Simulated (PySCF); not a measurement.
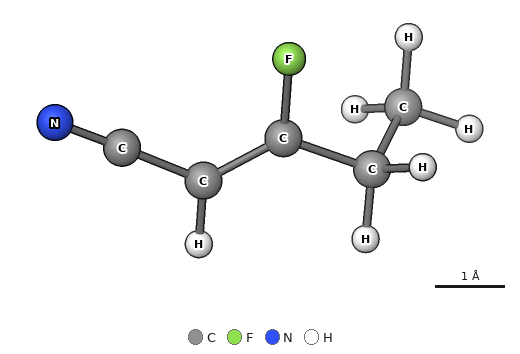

Figure 1. The structure as given in the input (ball-and-stick view, seen at a tilt). Bond lengths as drawn: C–C 1.34 to 1.53 Å, C–F 1.34 Å, C–H 1.08 to 1.09 Å and C–N 1.15 Å.

## NMR shielding calculation of C5H6FN

C5H6FN, computed with GIAO PBE0/pcseg-1 NMR shielding, non-relativistic, gas phase (PySCF 2.14.0).

Some settings of this run were made unusual or wrong on purpose. The geometry comes from this level: GFN2-xTB.

### The input
```
{"job": {"kind": "nmr", "xc": "PBE0", "basis": "pcseg-1", "pop": false, "grid": 0, "scf": {"max_cycle": 84}}, "charge": 0, "multiplicity": 1}
C     -1.772281     0.216632     0.681430
C     -0.908981    -0.409678    -0.418079
C      0.452195     0.196545    -0.439584
F      0.458095     1.477638    -0.843740
C      1.596760    -0.400161    -0.098341
C      2.854376     0.229210    -0.146145
N      3.890090     0.718975    -0.183255
H     -1.844318     1.292469     0.540642
H     -1.342358     0.021704     1.661202
H     -2.773313    -0.204901     0.650287
H     -0.825212    -1.485800    -0.266519
H     -1.380528    -0.224290    -1.386878
H      1.591087    -1.427856     0.231252
```

The first line tells a small driver script what to run in PySCF; the rest is the geometry in Å.

Machine: 1 CPU thread, shared host.

Launch command:
```bash
OMP_NUM_THREADS=1 python <driver script> task.json out
```

### Log
```
final grid: 11304 points
cycle   1  E = -348.1127756566  dE =  9.414e-01  |g| = 5.702e-01  |ddm| = 3.692e+00
cycle   2  E = -347.9197070027  dE =  1.931e-01  |g| = 1.094e+00  |ddm| = 1.549e+00
cycle   3  E = -348.1834826163  dE = -2.638e-01  |g| = 1.711e-01  |ddm| = 1.093e+00
cycle   4  E = -348.1892102910  dE = -5.728e-03  |g| = 6.390e-02  |ddm| = 1.680e-01
cycle   5  E = -348.1899755996  dE = -7.653e-04  |g| = 2.060e-02  |ddm| = 6.262e-02
cycle   6  E = -348.1900793635  dE = -1.038e-04  |g| = 4.484e-03  |ddm| = 2.253e-02
cycle   7  E = -348.1900837651  dE = -4.402e-06  |g| = 1.626e-03  |ddm| = 5.481e-03
cycle   8  E = -348.1900843546  dE = -5.895e-07  |g| = 3.169e-04  |ddm| = 1.805e-03
cycle   9  E = -348.1900843747  dE = -2.016e-08  |g| = 1.083e-04  |ddm| = 4.462e-04
cycle  10  E = -348.1900843773  dE = -2.563e-09  |g| = 2.221e-05  |ddm| = 1.307e-04
cycle  11  E = -348.1900843774  dE = -1.015e-10  |g| = 8.433e-06  |ddm| = 2.484e-05
converged SCF energy = -348.1900843774

GIAO shielding tensors (ppm)
atom      isotropic    diamagn.    paramagn.     s11        s22        s33       span
  0 C      181.020     247.007     -65.987    168.335    177.993    196.732     28.397
  1 C      163.162     249.317     -86.155    149.682    156.043    183.761     34.079
  2 C        6.027     250.032    -244.005   -105.956     39.396     84.642    190.598
  3 F      256.274     475.545    -219.271    131.460    238.347    399.017    267.557
  4 C      112.782     258.339    -145.557     32.777    143.856    161.713    128.937
  5 C       83.997     259.735    -175.738    -22.781    -19.263    294.035    316.816
  6 N      -33.170     337.337    -370.507   -185.485   -149.522    235.497    420.982
  7 H       30.198      29.428       0.771     25.645     29.426     35.524      9.879
  8 H       30.732      29.644       1.088     26.690     29.097     36.410      9.720
  9 H       30.556      28.297       2.259     26.327     27.598     37.745     11.418
 10 H       29.682      31.148      -1.466     25.585     29.229     34.231      8.646
 11 H       29.354      29.703      -0.349     25.569     27.971     34.522      8.952
 12 H       27.292      30.479      -3.186     23.677     27.733     30.466      6.789
```

### What the run reported

| quantity | value |
| --- | --- |
| outcome | converged |
| total energy | −348.190084 hartree |
| HOMO | −7.95 eV |
| LUMO | −1.32 eV |
| dipole moment | 5.63 D |
| isotropic shielding, C | 6.0 to 181.0 ppm |
| isotropic shielding, F | 256.3 ppm |
| isotropic shielding, N | −33.2 ppm |
| isotropic shielding, H | 27.3 to 30.7 ppm |
| wall time | 7.2 s |
| peak memory | 0.72 GiB |

Some settings of this run were drawn to be unusual or wrong; see grid = 0. It converged; results that depend on the unusual settings are not reference values.

Hardware: one thread of Arm Neoverse N1. The machine was shared with other jobs.
